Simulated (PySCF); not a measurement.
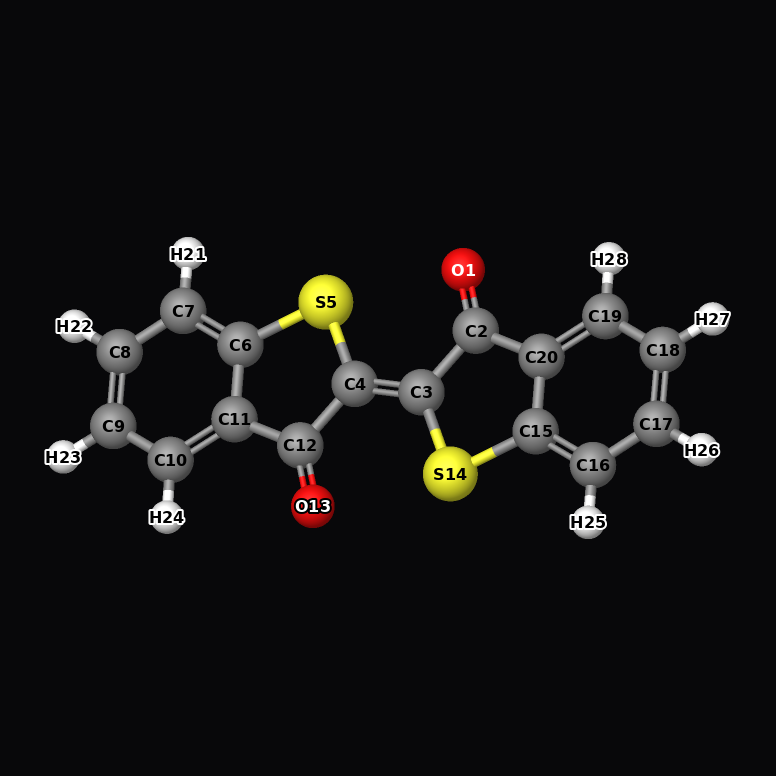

Computed geometry: GFN2-xTB optimisation. No frequency run is at hand to confirm it as a minimum. Level of theory: delta-SCF UKS SCAN, pcX-2 on the ionised atom, pcseg-1 elsewhere, spin-free X2C (atomic blocks) (PySCF 2.14.0).

Give the core-electron binding energies (to vacuum; p and d levels without spin–orbit splitting) of O1 1s, C7 1s, S14 1s, S14 2p.

| atom | level | binding energy (eV) |
| --- | --- | --- |
| O1 | 1s | 536.6 |
| C7 | 1s | 290.3 |
| S14 | 1s | 2477.4 |
| S14 | 2p | 169.8 |

Cost: the PySCF run behind this (28 atoms in its input) needed 2.9 min of wall time on one thread of AMD EPYC 7R43, with a peak memory of 0.7 GiB. The host was shared with other jobs.
